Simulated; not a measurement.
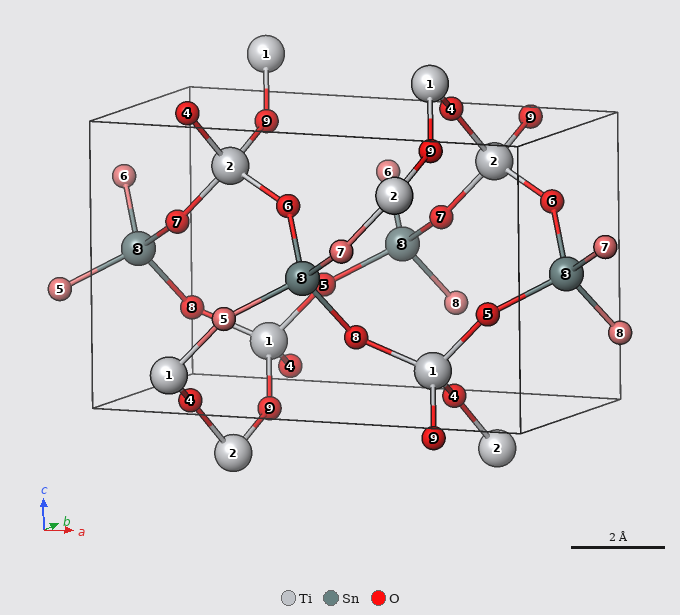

**Figure 1.** The structure (ball-and-stick view of the cell 2 times as large as that of the calculation, set on its symmetry axes, seen at an oblique angle; neighbours outside the cell are drawn fainter; atoms are numbered from 1 in the order of the input). Near neighbours in the crystal (not all of them lie inside the picture): Ti has 4 O at 1.82 to 1.83 Å; Sn has 4 O at 1.96 Å; O has 2 Ti at 1.82 to 1.83 Å; O has 1 Sn at 1.96 Å and 1 Ti at 1.82 Å.

Single-point calculation of Ti2SnO6

Ti2SnO6 (C2, 9 atoms in the cell), computed with DFT, PBE, plane waves, PAW, no spin polarisation.

The structure was made by a generator, so it may or may not be a known phase. Figures and captions count atoms from 1; the log counts them from 0 in places.

**Input**
```yaml
crystal:
  lattice:
    - [5.0233531184, -2.8314607505, -0.0091099028]
    - [5.0233531184, 2.8314607505, -0.0091099028]
    - [-0.0581827343, 0.0, 6.2865033233]
  atoms:
    - { symbol: Ti, position: [0.4694727093, 0.9991829731, 0.1635036671] }
    - { symbol: Ti, position: [0.0008170269, 0.5305272907, 0.8364963329] }
    - { symbol: Sn, position: [0.5270112015, 0.4729887985, 0.5] }
    - { symbol: O, position: [0.1625895298, 0.2696683244, 0.04077381] }
    - { symbol: O, position: [0.5868721043, 0.1366760438, 0.370357468] }
    - { symbol: O, position: [0.2518712006, 0.5922894043, 0.721732978] }
    - { symbol: O, position: [0.8633239562, 0.4131278957, 0.629642532] }
    - { symbol: O, position: [0.4077105957, 0.7481287994, 0.278267022] }
    - { symbol: O, position: [0.7303316756, 0.8374104702, 0.95922619] }
basis:
  ecutwfc: 420
kpoints:
  mp_grid: { grid: [6, 6, 4], shift: [0.5, 0.5, 0.5] }
hamiltonian:
  xc: pbe
scf:
  occupations: { method: methfessel_paxton, width: 0.3 }
  n_extra_bands: 16
output:
  forces: true
  eigenvalues: true
  stress: true
```

Run as:
```bash
dft run input.yaml --threads 4 --pin off --max-ram 8192MiB --backend cpu --events-out ev --progress --plain --runs-dir out
```

**Log**
```
scf.n_extra_bands = 16 over 37 filled bands (N_el = 74.0): the run solves 53 bands
Engine: dft, aarch64-unknown-linux-gnu
Pseudopotentials: kind: paw
Pseudopotential: Ti, paw, valence charge 12, recommended cutoff 420 eV (normal), Ti.paw
Pseudopotential: Sn, paw, valence charge 14, recommended cutoff 420 eV (normal), Sn.paw
Pseudopotential: O, paw, valence charge 6, recommended cutoff 420 eV (normal), O.paw
Functional definition: PBE
  parameter kappa = 0.804
  parameter beta = 0.06672455060314922
  exchange = pbe_x(kappa = kappa, mu = beta*pi^2/3)
  correlation = pbe_c(beta = beta)
Crystal: 9 atoms, lattice volume = 178.828 Å³
Basis set: ecut = 420 eV, 3517 PW (Γ), exchange–correlation on 80×80×90 points (8 copies of the dense FFT grid, shifted against one another)
Bands: 53, of which v1, the nominal top of the filled ones, is band 37 counted from 1 (36 counted from 0)
Symmetry: 2 space group operations
Space group: C2 (ITA 5), of the structure as read, at distance tolerance 5.6e-5 Å
k-points: 42 of 144 (time reversal used)
Non-local potential: Ti, projectors of the file, l = 0: 3, l = 1: 2, l = 2: 3, l = 3: 1
Non-local potential: Sn, projectors of the file, l = 0: 2, l = 1: 2, l = 2: 2, l = 3: 2
Non-local potential: O, projectors of the file, l = 0: 2, l = 1: 2, l = 2: 1
PAW form: soft (Blöchl's): semilocal exchange-correlation on the pseudo side does not see the compensation charge
PAW one-centre angular grid: Ti, 590 points (default); XC on 64 Gauss nodes
PAW one-centre angular grid: Sn, 590 points (default); XC on 64 Gauss nodes
PAW one-centre angular grid: O, 110 points (default); XC on 64 Gauss nodes
Initial density: superposition of atomic densities (neutral atoms: chi_scale 0, normalization atom), corrected by the library's trained network
Initial wavefunctions: pseudopotential atomic-orbital guess
Functional: x = pbe(κ = 0.804, μ = 0.2195149727645171), c = pbe(β = 0.06672455060314922)
SCF iter   1: F=—  HF=-14435.289053 eV  |F-HF|=—  |Δ(HF+E_count)|=         —  Δρ=3.15e-3  dr2=1.58e-2  ethr=1.77e-3  ⟨swp⟩=6.0  Hψ=9433  notcnv=0
preconditioner: auto → Resta (q_TF=auto, 2.355 Å⁻¹)  ε∞=3.2  [insulator: Δε(μ)=3.546 eV  Ē_g=14.272 eV  σ=0.300 eV  W_gap=1.00  n_scr=30 (ndim 8)  ℏωp=21.1 eV  f_vac=0.318  D(μ)=-0.00/eV (n_scr^D=0)  ε∞_Penn≈3.2]
SCF iter   2: F=—  HF=-14435.288813 eV  |F-HF|=—  |Δ(HF+E_count)|=   2.40e-4  S|Δr|=    0.00e0  Δρ=1.83e-3  dr2=3.74e-3  ethr=2.13e-5  ⟨swp⟩=2.0  Hψ=3281  notcnv=0
SCF iter   3: F=—  HF=-14435.288965 eV  |F-HF|=—  |Δ(HF+E_count)|=   1.52e-4  S|Δr|=    0.00e0  Δρ=8.28e-4  dr2=1.05e-3  ethr=5.05e-6  ⟨swp⟩=2.0  Hψ=2583  notcnv=0
SCF iter   4: F=—  HF=-14435.289355 eV  |F-HF|=—  |Δ(HF+E_count)|=   3.90e-4  S|Δr|=    0.00e0  Δρ=5.43e-4  dr2=5.97e-4  ethr=1.42e-6  ⟨swp⟩=2.0  Hψ=2545  notcnv=0
SCF iter   5: F=—  HF=-14435.289353 eV  |F-HF|=—  |Δ(HF+E_count)|=   1.74e-6  S|Δr|=    0.00e0  Δρ=1.14e-4  dr2=4.19e-5  ethr=8.07e-7  ⟨swp⟩=2.0  Hψ=2434  notcnv=0
SCF iter   6: F=—  HF=-14435.289463 eV  |F-HF|=—  |Δ(HF+E_count)|=   1.09e-4  S|Δr|=    0.00e0  Δρ=4.02e-5  dr2=4.92e-6  ethr=5.66e-8  ⟨swp⟩=2.0  Hψ=2441  notcnv=0
SCF iter   7: F=—  HF=-14435.289467 eV  |F-HF|=—  |Δ(HF+E_count)|=   4.03e-6  S|Δr|=    0.00e0  Δρ=2.33e-5  dr2=9.79e-7  ethr=6.64e-9  ⟨swp⟩=2.0  Hψ=2596  notcnv=0
SCF iter   8: F=—  HF=-14435.289467 eV  |F-HF|=—  |Δ(HF+E_count)|=   2.64e-7  S|Δr|=    0.00e0  Δρ=1.18e-5  dr2=2.34e-7  ethr=1.32e-9  ⟨swp⟩=2.0  Hψ=2783  notcnv=0
SCF iter   9: F=-14435.289467 eV  HF=-14435.289467 eV  |F-HF|=2.50e-8  |Δ(HF+E_count)|=   1.06e-7  S|Δr|=    0.00e0  Δρ=3.43e-6  dr2=2.18e-8  ethr=1.35e-10  ⟨swp⟩=10.9  Hψ=8916  notcnv=0
SCF 1 converged in 9 iterations: F = -14435.289467 eV  dr2 = 2.18e-8
  greatest PAW one-centre occupation: 0.999 electrons in one spin orbital (limit 2), on the Ti atom at site 1 (counted from 0), in its partial waves of l = 0
```

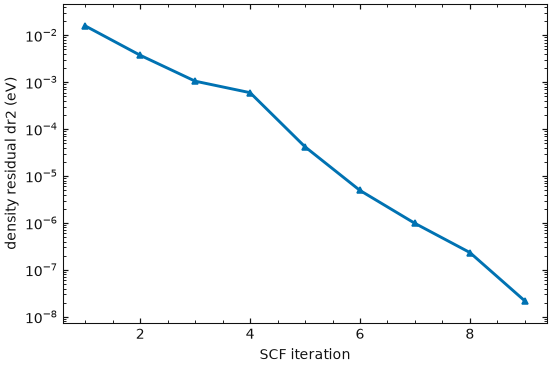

**Figure 2.** Convergence of the self-consistent field: density residual dr2 against the SCF iteration. The residual falls at every step.

```
SCF converged after 9 iterations
Stability not checked: this state was not tested for a lower state beside it, because cold or Methfessel-Paxton smearing, or corrected tetrahedra, fill the levels in a way that the test cannot read (fill_not_monotonic; see scf.lower_state_search)
Free energy (F): -14435.289467 eV
Harris-Foulkes:  -14435.289467 eV  (|F-HF|=2.50e-8)
Internal energy: -14435.289467 eV  (E = F + TS)
E sigma→0 (E₀):  -14435.289467 eV
Fermi energy:    3.073912 eV
Step filling:    the computed levels leave a gap of 3.5701 eV = 11.9 smearing widths at the electron count; against every level under it full and every level over it empty, smearing changes F+E_penalty+E_count by +6.20e-15 meV and its σ→0 estimate by -1.08e-13 meV
--- Per-component energies (eV) ---
  E_band       = -953.482214
  E_kinetic    = 1778.987381
  E_local      = -7832.533749  (includes V_loc(G=0)·N_el)
  E_nonlocal   = 265.741196
  E_hartree    = 3327.019514
  E_xc         = -1015.159728
  E_vxc        = -898.423943  (∫ρ·V_xc dr)
  E_paw        = -7186.553733  (= ΣΔE_a)
  E_vpaw       = -921.309387  (= ΣTr[D̂ρ^β])
  E_aug_tail   = 0.014761  (compensation charges beyond the density's cutoff)
  E_ewald      = -3772.805110
  E_smearing   = 0.000000  (= −TS)
  E_closure    = -0.000000  (closes the sum)
  Σ components = -14435.289467   (vs F -14435.289467, Δ=0.00e0)
--- Forces (eV/Å), atoms counted from 1 ---
  atom   1  Ti     0.00378876     0.00453485    -0.00060883
  atom   2  Ti    -0.00378876     0.00453485     0.00060883
  atom   3  Sn    -0.00000000     0.00491613     0.00000000
  atom   4  O      0.00308479    -0.00563266    -0.00801785
  atom   5  O     -0.00258604     0.00149153    -0.00677125
  atom   6  O     -0.00007135    -0.00284644    -0.00824301
  atom   7  O      0.00258604     0.00149153     0.00677125
  atom   8  O      0.00007135    -0.00284644     0.00824301
  atom   9  O     -0.00308479    -0.00563266     0.00801785
  max |Σ_I F_I| component: 1.07e-5 eV/Å
--- Stress (GPa, compression-positive) ---
        0.019657       0.000000      -0.004128
        0.000000       0.001237       0.000000
       -0.004128       0.000000      -0.019421
  P = ⅓ Tr σ = 0.0005 GPa (0.005 kbar)
--- Band table (eV; the first three rows and the last of 42) ---
  k-point 0: bands = ["-53.9282", "-53.9218", "-30.3577", "-30.3336", "-30.3069", "-30.2999", "-30.2615", "-30.2219", "-18.7755", "-18.7709", "-18.7630", "-18.3001", "-18.2893", "-15.2757", "-14.3011", "-14.1005", "-14.0050", "-13.9736", "-13.9603", "-4.2796", "-1.7772", "-1.7162", "-1.5399", "-1.3384", "-1.3092", "-0.6987", "-0.6484", "-0.3369", "-0.2517", "0.0869", "0.3147", "0.4913", "0.5005", "0.7203", "0.9827", "1.0853", "1.2551", "4.9092", "5.3699", "5.6555", "6.1117", "6.5592", "6.7221", "6.7709", "6.8780", "7.8399", "8.2404", "8.4960", "8.9730", "9.7981", "10.1249", "10.3215", "11.7491"]
  k-point 1: bands = ["-53.9282", "-53.9219", "-30.3577", "-30.3333", "-30.3069", "-30.2999", "-30.2618", "-30.2219", "-18.7755", "-18.7710", "-18.7634", "-18.3001", "-18.2893", "-15.2379", "-14.4321", "-14.0139", "-13.9999", "-13.9749", "-13.9581", "-4.2777", "-1.7990", "-1.6866", "-1.5869", "-1.3391", "-1.2317", "-0.7398", "-0.5784", "-0.3533", "-0.0590", "0.0759", "0.1236", "0.2630", "0.4914", "0.6657", "1.0821", "1.2033", "1.2553", "5.0058", "5.3007", "5.8011", "6.1425", "6.5681", "6.8089", "6.9436", "6.9753", "7.5970", "8.0643", "8.3702", "8.4763", "9.9064", "10.4755", "10.6797", "11.6402"]
  k-point 2: bands = ["-53.9282", "-53.9219", "-30.3577", "-30.3333", "-30.3069", "-30.2999", "-30.2618", "-30.2219", "-18.7754", "-18.7710", "-18.7636", "-18.3001", "-18.2893", "-15.2381", "-14.4298", "-14.0353", "-13.9788", "-13.9744", "-13.9603", "-4.2764", "-1.7997", "-1.6847", "-1.5909", "-1.3371", "-1.2306", "-0.7380", "-0.5911", "-0.3615", "-0.0566", "0.0909", "0.1347", "0.2511", "0.4775", "0.6536", "1.0864", "1.2222", "1.2722", "4.9267", "5.3317", "5.8371", "6.1256", "6.5886", "6.7496", "6.9325", "6.9835", "7.6750", "8.1501", "8.3505", "8.4391", "9.8737", "10.4766", "10.6387", "11.5413"]
  k-point 41: bands = ["-53.9278", "-53.9223", "-30.3565", "-30.3353", "-30.3068", "-30.3006", "-30.2585", "-30.2242", "-18.7820", "-18.7750", "-18.7599", "-18.3000", "-18.2891", "-15.1064", "-14.3887", "-14.1737", "-14.0166", "-13.9790", "-13.9656", "-4.2755", "-1.8389", "-1.7878", "-1.6811", "-1.3503", "-1.2863", "-0.7125", "-0.5181", "-0.2609", "-0.0193", "0.1398", "0.2672", "0.3100", "0.6052", "0.7091", "0.9993", "1.0669", "1.2181", "4.9444", "5.5035", "5.7422", "6.1169", "6.3655", "6.7722", "6.9555", "7.5172", "7.8569", "8.1327", "8.4022", "8.8688", "9.4717", "9.7471", "10.4640", "11.4820"]
```

**Summary**

| quantity | value |
| --- | --- |
| outcome | converged |
| space group (tolerance 0.01 Å) | C2 (5) |
| electrons treated | 74 |
| free energy | −14435.2895 eV |
| Fermi energy | 3.074 eV |
| gap on the k-point mesh | 3.57 eV |
| pressure | 0.00 GPa |
| largest force (length of the vector) | 0.010 eV/Å |
| hardware | 4 threads of Arm Neoverse V1, 24 GiB of memory available, shared host |
| wall time | 10 s (CPU time 39 s) |
| peak memory | 0.67 GiB |

Settings chosen away from the usual ones: kpoints.mp_grid.shift set to [0.5, 0.5, 0.5]; scf.occupations.method set to methfessel_paxton (from gaussian); scf.occupations.width set to 0.3 (from 0.02); scf.n_extra_bands set to 16. These settings are looser than, or depart from, a standard set-up, so the numbers are not reference values for this system.
